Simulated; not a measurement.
Molecular dynamics of C$_{2}$H$_{6}$BNS (part 1 of 4)

System: C$_{2}$H$_{6}$BNS.
Method: UHF/cc-pVDZ.

It belongs to a series of runs on one base structure; here: dynamics from the highest image of the converged band.

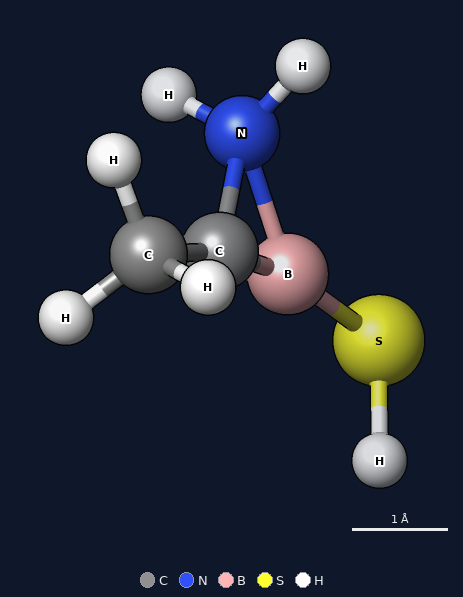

Fig. 1: The input geometry (ball-and-stick view, seen at a tilt).

**Summary**

```json
{"quantity": "outcome", "value": "finished"}
{"quantity": "mean temperature over the second half", "value": "203 K"}
{"quantity": "trajectory", "value": "200 steps, 100 fs"}
{"quantity": "ensemble", "value": "nve"}
{"quantity": "temperature in the input", "value": "300.0 K"}
{"quantity": "time step", "value": "0.5 fs"}
{"quantity": "potential energy (last step)", "value": "−15125.5976 eV"}
{"quantity": "mean-field energy (last step)", "value": "−15125.5976 eV"}
{"quantity": "largest force (length of the vector) (last step)", "value": "2.328 eV/Å"}
{"quantity": "hardware", "value": "2 threads of AMD EPYC (Zen 3), 16 GiB of memory available, shared host"}
{"quantity": "wall time", "value": "8 min (CPU time 15 min)"}
{"quantity": "peak memory", "value": "0.29 GiB"}
```

**Remarks**

So short a trajectory is not equilibrated.

**Input file**
```yaml
crystal:
  periodic: [false, false, false]
  atoms:
    - { symbol: C, position_ang: [-1.152168, 0.682659, 1.080219] }
    - { symbol: C, position_ang: [-0.227276, 0.041619, 0.106473] }
    - { symbol: "N", position_ang: [1.286986, 0.242597, 0.046973] }
    - { symbol: B, position_ang: [0.390179, -0.666486, -0.887421] }
    - { symbol: S, position_ang: [0.837961, -1.737632, -2.292567] }
    - { symbol: H, position_ang: [-0.599923, 1.330596, 1.763774] }
    - { symbol: H, position_ang: [-1.90505, 1.30025, 0.582874] }
    - { symbol: H, position_ang: [-1.681598, -0.056146, 1.688063] }
    - { symbol: H, position_ang: [1.654342, 1.123665, -0.274222] }
    - { symbol: H, position_ang: [1.865207, -0.156332, 0.768718] }
    - { symbol: H, position_ang: [-0.403461, -2.16199, -2.562386] }
magnetization:
  spin_polarized: true
basis:
  gaussian: { orbitals: cc-pVDZ }
hamiltonian:
  xc: hf
md:
  timestep: 0.5
  n_steps: 200
  ensemble: nve
  temperature: 300.0
  initial_velocities: maxwell_boltzmann
  seed: 5284
```

Launched with:
```bash
dft run input.yaml --threads 2 --pin off --max-ram 3072MiB --backend cpu --events-out ev --progress --plain --runs-dir out
```

**Output**
```
Engine: dft, x86_64-unknown-linux-gnu
Functional definition: HF
  exchange = exact_x
  correlation = 0
1134 factors; integrals over basis functions are off by at most 3.9e-4 eV
mean field evaluation 1: about -15122.6204 eV, gradient 2.2e1 eV
mean field evaluation 2: about -15122.6206 eV, gradient 2.2e1 eV
mean field evaluation 4: about -15125.6119 eV, gradient 2.8e0 eV
mean field evaluation 8: about -15125.6704 eV, gradient 2.7e-3 eV
mean field evaluation 16: about -15125.5947 eV, gradient 8.9e-1 eV
mean field evaluation 32: about -15125.6680 eV, gradient 5.4e-1 eV
mean field -15125.67043535 eV, -555.8581359514 hartree, gradient 1.2e-5 eV, S^2 0.000000; 0 other end points of the search recorded, 0 dependent functions left out
the calculation of the forces begins
reference -15125.67043535 eV, -555.8581359514 hartree; 23, 23 occupied and 81, 81 virtual orbitals, 1134 factors
md step     0: t =     0.00 fs  T =   300.0 K  F+E_penalty+E_count = -15125.67043535 eV  E_kin = 0.349002 eV  conserved = -15125.32143335 eV  (60 SCF iters)
these checks for a lower state are left out or cut short: starts, cluster_reference, orbital_swaps, neighbouring_geometries, increment
1134 factors; integrals over basis functions are off by at most 3.9e-4 eV
mean field -15125.65595024 eV, -555.8576036334 hartree, gradient 1.2e-5 eV, S^2 0.000000; 0 other end points of the search recorded, 0 dependent functions left out
the calculation of the forces begins
reference -15125.65595024 eV, -555.8576036334 hartree; 23, 23 occupied and 81, 81 virtual orbitals, 1134 factors
md step     1: t =     0.50 fs  T =   287.7 K  F+E_penalty+E_count = -15125.65595024 eV  E_kin = 0.334746 eV  conserved = -15125.32120468 eV  (29 SCF iters)
[... from here on the SCF iterations and repeated set-up lines of each step are left out, up to the last step ...]
md step     2: t =     1.00 fs  T =   254.7 K  F+E_penalty+E_count = -15125.61675777 eV  E_kin = 0.296347 eV  conserved = -15125.32041028 eV  (29 SCF iters)
md step     3: t =     1.50 fs  T =   211.6 K  F+E_penalty+E_count = -15125.56553643 eV  E_kin = 0.246218 eV  conserved = -15125.31931845 eV  (29 SCF iters)
md step     4: t =     2.00 fs  T =   172.8 K  F+E_penalty+E_count = -15125.51936786 eV  E_kin = 0.200976 eV  conserved = -15125.31839205 eV  (29 SCF iters)
md step     5: t =     2.50 fs  T =   150.0 K  F+E_penalty+E_count = -15125.49260875 eV  E_kin = 0.174544 eV  conserved = -15125.31806522 eV  (29 SCF iters)
md step     6: t =     3.00 fs  T =   147.7 K  F+E_penalty+E_count = -15125.49034598 eV  E_kin = 0.171879 eV  conserved = -15125.31846747 eV  (29 SCF iters)
md step     7: t =     3.50 fs  T =   160.8 K  F+E_penalty+E_count = -15125.50643919 eV  E_kin = 0.187098 eV  conserved = -15125.31934139 eV  (29 SCF iters)
md step     8: t =     4.00 fs  T =   178.0 K  F+E_penalty+E_count = -15125.52732855 eV  E_kin = 0.207092 eV  conserved = -15125.32023666 eV  (30 SCF iters)
md step     9: t =     4.50 fs  T =   187.5 K  F+E_penalty+E_count = -15125.53885333 eV  E_kin = 0.218071 eV  conserved = -15125.32078212 eV  (29 SCF iters)
md step    10: t =     5.00 fs  T =   181.6 K  F+E_penalty+E_count = -15125.53207743 eV  E_kin = 0.211254 eV  conserved = -15125.32082312 eV  (29 SCF iters)
md step    11: t =     5.50 fs  T =   159.5 K  F+E_penalty+E_count = -15125.50591102 eV  E_kin = 0.185505 eV  conserved = -15125.32040552 eV  (29 SCF iters)
md step    12: t =     6.00 fs  T =   126.2 K  F+E_penalty+E_count = -15125.46657078 eV  E_kin = 0.146868 eV  conserved = -15125.31970253 eV  (30 SCF iters)
md step    13: t =     6.50 fs  T =    91.1 K  F+E_penalty+E_count = -15125.42491264 eV  E_kin = 0.105964 eV  conserved = -15125.31894817 eV  (30 SCF iters)
md step    14: t =     7.00 fs  T =    63.9 K  F+E_penalty+E_count = -15125.39271342 eV  E_kin = 0.074336 eV  conserved = -15125.31837785 eV  (29 SCF iters)
md step    15: t =     7.50 fs  T =    52.2 K  F+E_penalty+E_count = -15125.37892064 eV  E_kin = 0.060758 eV  conserved = -15125.31816266 eV  (29 SCF iters)
md step    16: t =     8.00 fs  T =    58.9 K  F+E_penalty+E_count = -15125.38693167 eV  E_kin = 0.068576 eV  conserved = -15125.31835536 eV  (29 SCF iters)
md step    17: t =     8.50 fs  T =    81.5 K  F+E_penalty+E_count = -15125.41374311 eV  E_kin = 0.094864 eV  conserved = -15125.31887874 eV  (30 SCF iters)
md step    18: t =     9.00 fs  T =   113.1 K  F+E_penalty+E_count = -15125.45114293 eV  E_kin = 0.131576 eV  conserved = -15125.31956662 eV  (30 SCF iters)
md step    19: t =     9.50 fs  T =   144.5 K  F+E_penalty+E_count = -15125.48833287 eV  E_kin = 0.168106 eV  conserved = -15125.32022668 eV  (30 SCF iters)
md step    20: t =    10.00 fs  T =   167.1 K  F+E_penalty+E_count = -15125.51502428 eV  E_kin = 0.194341 eV  conserved = -15125.32068286 eV  (29 SCF iters)
md step    21: t =    10.50 fs  T =   174.9 K  F+E_penalty+E_count = -15125.52429436 eV  E_kin = 0.203501 eV  conserved = -15125.32079303 eV  (29 SCF iters)
md step    22: t =    11.00 fs  T =   167.1 K  F+E_penalty+E_count = -15125.51483101 eV  E_kin = 0.194356 eV  conserved = -15125.32047500 eV  (29 SCF iters)
md step    23: t =    11.50 fs  T =   148.1 K  F+E_penalty+E_count = -15125.49208170 eV  E_kin = 0.172309 eV  conserved = -15125.31977261 eV  (28 SCF iters)
md step    24: t =    12.00 fs  T =   127.6 K  F+E_penalty+E_count = -15125.46732884 eV  E_kin = 0.148404 eV  conserved = -15125.31892489 eV  (28 SCF iters)
md step    25: t =    12.50 fs  T =   116.5 K  F+E_penalty+E_count = -15125.45382134 eV  E_kin = 0.135495 eV  conserved = -15125.31832592 eV  (29 SCF iters)
md step    26: t =    13.00 fs  T =   122.4 K  F+E_penalty+E_count = -15125.46076054 eV  E_kin = 0.142450 eV  conserved = -15125.31831039 eV  (28 SCF iters)
md step    27: t =    13.50 fs  T =   145.7 K  F+E_penalty+E_count = -15125.48834751 eV  E_kin = 0.169444 eV  conserved = -15125.31890387 eV  (28 SCF iters)
md step    28: t =    14.00 fs  T =   178.5 K  F+E_penalty+E_count = -15125.52744695 eV  E_kin = 0.207659 eV  conserved = -15125.31978757 eV  (28 SCF iters)
md step    29: t =    14.50 fs  T =   209.6 K  F+E_penalty+E_count = -15125.56433317 eV  E_kin = 0.243805 eV  conserved = -15125.32052814 eV  (29 SCF iters)
md step    30: t =    15.00 fs  T =   229.0 K  F+E_penalty+E_count = -15125.58723540 eV  E_kin = 0.266390 eV  conserved = -15125.32084582 eV  (28 SCF iters)
md step    31: t =    15.50 fs  T =   232.1 K  F+E_penalty+E_count = -15125.59073968 eV  E_kin = 0.270029 eV  conserved = -15125.32071063 eV  (29 SCF iters)
md step    32: t =    16.00 fs  T =   220.2 K  F+E_penalty+E_count = -15125.57647954 eV  E_kin = 0.256214 eV  conserved = -15125.32026603 eV  (29 SCF iters)
md step    33: t =    16.50 fs  T =   198.9 K  F+E_penalty+E_count = -15125.55109020 eV  E_kin = 0.231385 eV  conserved = -15125.31970513 eV  (29 SCF iters)
md step    34: t =    17.00 fs  T =   175.4 K  F+E_penalty+E_count = -15125.52323453 eV  E_kin = 0.204041 eV  conserved = -15125.31919346 eV  (28 SCF iters)
md step    35: t =    17.50 fs  T =   156.5 K  F+E_penalty+E_count = -15125.50093308 eV  E_kin = 0.182084 eV  conserved = -15125.31884895 eV  (29 SCF iters)
md step    36: t =    18.00 fs  T =   146.9 K  F+E_penalty+E_count = -15125.48961759 eV  E_kin = 0.170878 eV  conserved = -15125.31873991 eV  (29 SCF iters)
md step    37: t =    18.50 fs  T =   148.0 K  F+E_penalty+E_count = -15125.49100651 eV  E_kin = 0.172129 eV  conserved = -15125.31887792 eV  (29 SCF iters)
md step    38: t =    19.00 fs  T =   157.9 K  F+E_penalty+E_count = -15125.50291620 eV  E_kin = 0.183701 eV  conserved = -15125.31921498 eV  (29 SCF iters)
md step    39: t =    19.50 fs  T =   172.2 K  F+E_penalty+E_count = -15125.52002208 eV  E_kin = 0.200361 eV  conserved = -15125.31966091 eV  (29 SCF iters)
md step    40: t =    20.00 fs  T =   185.0 K  F+E_penalty+E_count = -15125.53531354 eV  E_kin = 0.215208 eV  conserved = -15125.32010580 eV  (64 SCF iters)
md step    41: t =    20.50 fs  T =   190.4 K  F+E_penalty+E_count = -15125.54189983 eV  E_kin = 0.221471 eV  conserved = -15125.32042878 eV  (29 SCF iters)
md step    42: t =    21.00 fs  T =   184.4 K  F+E_penalty+E_count = -15125.53498050 eV  E_kin = 0.214477 eV  conserved = -15125.32050388 eV  (29 SCF iters)
md step    43: t =    21.50 fs  T =   166.4 K  F+E_penalty+E_count = -15125.51380236 eV  E_kin = 0.193564 eV  conserved = -15125.32023809 eV  (29 SCF iters)
md step    44: t =    22.00 fs  T =   140.4 K  F+E_penalty+E_count = -15125.48296744 eV  E_kin = 0.163316 eV  conserved = -15125.31965186 eV  (28 SCF iters)
md step    45: t =    22.50 fs  T =   114.3 K  F+E_penalty+E_count = -15125.45189980 eV  E_kin = 0.132951 eV  conserved = -15125.31894924 eV  (29 SCF iters)
md step    46: t =    23.00 fs  T =    97.2 K  F+E_penalty+E_count = -15125.43159141 eV  E_kin = 0.113128 eV  conserved = -15125.31846378 eV  (29 SCF iters)
md step    47: t =    23.50 fs  T =    95.5 K  F+E_penalty+E_count = -15125.42955266 eV  E_kin = 0.111094 eV  conserved = -15125.31845844 eV  (29 SCF iters)
md step    48: t =    24.00 fs  T =   109.1 K  F+E_penalty+E_count = -15125.44590036 eV  E_kin = 0.126965 eV  conserved = -15125.31893553 eV  (29 SCF iters)
md step    49: t =    24.50 fs  T =   132.1 K  F+E_penalty+E_count = -15125.47329359 eV  E_kin = 0.153647 eV  conserved = -15125.31964615 eV  (29 SCF iters)
md step    50: t =    25.00 fs  T =   155.0 K  F+E_penalty+E_count = -15125.50061014 eV  E_kin = 0.180333 eV  conserved = -15125.32027673 eV  (28 SCF iters)
md step    51: t =    25.50 fs  T =   169.4 K  F+E_penalty+E_count = -15125.51773476 eV  E_kin = 0.197120 eV  conserved = -15125.32061505 eV  (29 SCF iters)
md step    52: t =    26.00 fs  T =   170.5 K  F+E_penalty+E_count = -15125.51897372 eV  E_kin = 0.198383 eV  conserved = -15125.32059040 eV  (29 SCF iters)
md step    53: t =    26.50 fs  T =   158.2 K  F+E_penalty+E_count = -15125.50433114 eV  E_kin = 0.184090 eV  conserved = -15125.32024141 eV  (29 SCF iters)
md step    54: t =    27.00 fs  T =   136.9 K  F+E_penalty+E_count = -15125.47899350 eV  E_kin = 0.159306 eV  conserved = -15125.31968793 eV  (29 SCF iters)
md step    55: t =    27.50 fs  T =   113.8 K  F+E_penalty+E_count = -15125.45145599 eV  E_kin = 0.132349 eV  conserved = -15125.31910665 eV  (29 SCF iters)
md step    56: t =    28.00 fs  T =    96.3 K  F+E_penalty+E_count = -15125.43073314 eV  E_kin = 0.112050 eV  conserved = -15125.31868276 eV  (29 SCF iters)
md step    57: t =    28.50 fs  T =    90.2 K  F+E_penalty+E_count = -15125.42345141 eV  E_kin = 0.104910 eV  conserved = -15125.31854177 eV  (29 SCF iters)
md step    58: t =    29.00 fs  T =    97.3 K  F+E_penalty+E_count = -15125.43185545 eV  E_kin = 0.113147 eV  conserved = -15125.31870876 eV  (29 SCF iters)
md step    59: t =    29.50 fs  T =   115.4 K  F+E_penalty+E_count = -15125.45335343 eV  E_kin = 0.134232 eV  conserved = -15125.31912182 eV  (29 SCF iters)
md step    60: t =    30.00 fs  T =   139.1 K  F+E_penalty+E_count = -15125.48145106 eV  E_kin = 0.161778 eV  conserved = -15125.31967272 eV  (28 SCF iters)
md step    61: t =    30.50 fs  T =   161.0 K  F+E_penalty+E_count = -15125.50749715 eV  E_kin = 0.187265 eV  conserved = -15125.32023185 eV  (28 SCF iters)
md step    62: t =    31.00 fs  T =   173.8 K  F+E_penalty+E_count = -15125.52284222 eV  E_kin = 0.202196 eV  conserved = -15125.32064632 eV  (29 SCF iters)
md step    63: t =    31.50 fs  T =   172.4 K  F+E_penalty+E_count = -15125.52134559 eV  E_kin = 0.200600 eV  conserved = -15125.32074550 eV  (29 SCF iters)
md step    64: t =    32.00 fs  T =   156.1 K  F+E_penalty+E_count = -15125.50202363 eV  E_kin = 0.181624 eV  conserved = -15125.32039991 eV  (29 SCF iters)
md step    65: t =    32.50 fs  T =   130.0 K  F+E_penalty+E_count = -15125.47086821 eV  E_kin = 0.151230 eV  conserved = -15125.31963807 eV  (30 SCF iters)
md step    66: t =    33.00 fs  T =   104.3 K  F+E_penalty+E_count = -15125.44012687 eV  E_kin = 0.121390 eV  conserved = -15125.31873708 eV  (29 SCF iters)
md step    67: t =    33.50 fs  T =    90.9 K  F+E_penalty+E_count = -15125.42387009 eV  E_kin = 0.105721 eV  conserved = -15125.31814928 eV  (28 SCF iters)
md step    68: t =    34.00 fs  T =    97.0 K  F+E_penalty+E_count = -15125.43111949 eV  E_kin = 0.112888 eV  conserved = -15125.31823190 eV  (29 SCF iters)
md step    69: t =    34.50 fs  T =   121.7 K  F+E_penalty+E_count = -15125.46055496 eV  E_kin = 0.141579 eV  conserved = -15125.31897585 eV  (28 SCF iters)
md step    70: t =    35.00 fs  T =   155.3 K  F+E_penalty+E_count = -15125.50067733 eV  E_kin = 0.180677 eV  conserved = -15125.31999984 eV  (29 SCF iters)
md step    71: t =    35.50 fs  T =   184.6 K  F+E_penalty+E_count = -15125.53552104 eV  E_kin = 0.214710 eV  conserved = -15125.32081084 eV  (29 SCF iters)
md step    72: t =    36.00 fs  T =   198.6 K  F+E_penalty+E_count = -15125.55217503 eV  E_kin = 0.231093 eV  conserved = -15125.32108164 eV  (29 SCF iters)
md step    73: t =    36.50 fs  T =   193.6 K  F+E_penalty+E_count = -15125.54595091 eV  E_kin = 0.225189 eV  conserved = -15125.32076145 eV  (29 SCF iters)
md step    74: t =    37.00 fs  T =   173.1 K  F+E_penalty+E_count = -15125.52136762 eV  E_kin = 0.201338 eV  conserved = -15125.32002994 eV  (29 SCF iters)
md step    75: t =    37.50 fs  T =   146.4 K  F+E_penalty+E_count = -15125.48949252 eV  E_kin = 0.170305 eV  conserved = -15125.31918777 eV  (29 SCF iters)
md step    76: t =    38.00 fs  T =   124.4 K  F+E_penalty+E_count = -15125.46329633 eV  E_kin = 0.144759 eV  conserved = -15125.31853728 eV  (29 SCF iters)
md step    77: t =    38.50 fs  T =   115.7 K  F+E_penalty+E_count = -15125.45291545 eV  E_kin = 0.134638 eV  conserved = -15125.31827777 eV  (29 SCF iters)
md step    78: t =    39.00 fs  T =   123.8 K  F+E_penalty+E_count = -15125.46247537 eV  E_kin = 0.144026 eV  conserved = -15125.31844933 eV  (29 SCF iters)
md step    79: t =    39.50 fs  T =   146.5 K  F+E_penalty+E_count = -15125.48936594 eV  E_kin = 0.170416 eV  conserved = -15125.31895031 eV  (30 SCF iters)
md step    80: t =    40.00 fs  T =   177.2 K  F+E_penalty+E_count = -15125.52574549 eV  E_kin = 0.206138 eV  conserved = -15125.31960756 eV  (30 SCF iters)
md step    81: t =    40.50 fs  T =   207.2 K  F+E_penalty+E_count = -15125.56125061 eV  E_kin = 0.241007 eV  conserved = -15125.32024317 eV  (30 SCF iters)
md step    82: t =    41.00 fs  T =   227.9 K  F+E_penalty+E_count = -15125.58588455 eV  E_kin = 0.265182 eV  conserved = -15125.32070304 eV  (29 SCF iters)
md step    83: t =    41.50 fs  T =   233.6 K  F+E_penalty+E_count = -15125.59256441 eV  E_kin = 0.271703 eV  conserved = -15125.32086092 eV  (29 SCF iters)
md step    84: t =    42.00 fs  T =   222.2 K  F+E_penalty+E_count = -15125.57915471 eV  E_kin = 0.258520 eV  conserved = -15125.32063509 eV  (29 SCF iters)
md step    85: t =    42.50 fs  T =   197.4 K  F+E_penalty+E_count = -15125.54965821 eV  E_kin = 0.229619 eV  conserved = -15125.32003878 eV  (63 SCF iters)
md step    86: t =    43.00 fs  T =   167.2 K  F+E_penalty+E_count = -15125.51380770 eV  E_kin = 0.194568 eV  conserved = -15125.31923992 eV  (30 SCF iters)
md step    87: t =    43.50 fs  T =   142.4 K  F+E_penalty+E_count = -15125.48425347 eV  E_kin = 0.165692 eV  conserved = -15125.31856149 eV  (30 SCF iters)
md step    88: t =    44.00 fs  T =   131.7 K  F+E_penalty+E_count = -15125.47151960 eV  E_kin = 0.153170 eV  conserved = -15125.31834994 eV  (29 SCF iters)
md step    89: t =    44.50 fs  T =   137.6 K  F+E_penalty+E_count = -15125.47879953 eV  E_kin = 0.160047 eV  conserved = -15125.31875211 eV  (28 SCF iters)
md step    90: t =    45.00 fs  T =   155.0 K  F+E_penalty+E_count = -15125.49984774 eV  E_kin = 0.180265 eV  conserved = -15125.31958313 eV  (29 SCF iters)
md step    91: t =    45.50 fs  T =   173.1 K  F+E_penalty+E_count = -15125.52181237 eV  E_kin = 0.201383 eV  conserved = -15125.32042933 eV  (29 SCF iters)
md step    92: t =    46.00 fs  T =   181.0 K  F+E_penalty+E_count = -15125.53149364 eV  E_kin = 0.210593 eV  conserved = -15125.32090023 eV  (29 SCF iters)
md step    93: t =    46.50 fs  T =   172.4 K  F+E_penalty+E_count = -15125.52134592 eV  E_kin = 0.200526 eV  conserved = -15125.32081959 eV  (29 SCF iters)
md step    94: t =    47.00 fs  T =   147.9 K  F+E_penalty+E_count = -15125.49230874 eV  E_kin = 0.172049 eV  conserved = -15125.32025971 eV  (29 SCF iters)
md step    95: t =    47.50 fs  T =   114.6 K  F+E_penalty+E_count = -15125.45280439 eV  E_kin = 0.133336 eV  conserved = -15125.31946860 eV  (28 SCF iters)
md step    96: t =    48.00 fs  T =    82.7 K  F+E_penalty+E_count = -15125.41494853 eV  E_kin = 0.096193 eV  conserved = -15125.31875541 eV  (27 SCF iters)
md step    97: t =    48.50 fs  T =    61.4 K  F+E_penalty+E_count = -15125.38976034 eV  E_kin = 0.071393 eV  conserved = -15125.31836737 eV  (28 SCF iters)
md step    98: t =    49.00 fs  T =    55.8 K  F+E_penalty+E_count = -15125.38330657 eV  E_kin = 0.064912 eV  conserved = -15125.31839408 eV  (29 SCF iters)
md step    99: t =    49.50 fs  T =    65.8 K  F+E_penalty+E_count = -15125.39525201 eV  E_kin = 0.076501 eV  conserved = -15125.31875051 eV  (28 SCF iters)
md step   100: t =    50.00 fs  T =    86.7 K  F+E_penalty+E_count = -15125.42008686 eV  E_kin = 0.100837 eV  conserved = -15125.31925030 eV  (29 SCF iters)
md step   101: t =    50.50 fs  T =   111.9 K  F+E_penalty+E_count = -15125.44995105 eV  E_kin = 0.130236 eV  conserved = -15125.31971534 eV  (28 SCF iters)
md step   102: t =    51.00 fs  T =   135.3 K  F+E_penalty+E_count = -15125.47742599 eV  E_kin = 0.157380 eV  conserved = -15125.32004589 eV  (28 SCF iters)
md step   103: t =    51.50 fs  T =   152.1 K  F+E_penalty+E_count = -15125.49719969 eV  E_kin = 0.176979 eV  conserved = -15125.32022096 eV  (28 SCF iters)
md step   104: t =    52.00 fs  T =   160.1 K  F+E_penalty+E_count = -15125.50653820 eV  E_kin = 0.186290 eV  conserved = -15125.32024838 eV  (29 SCF iters)
```
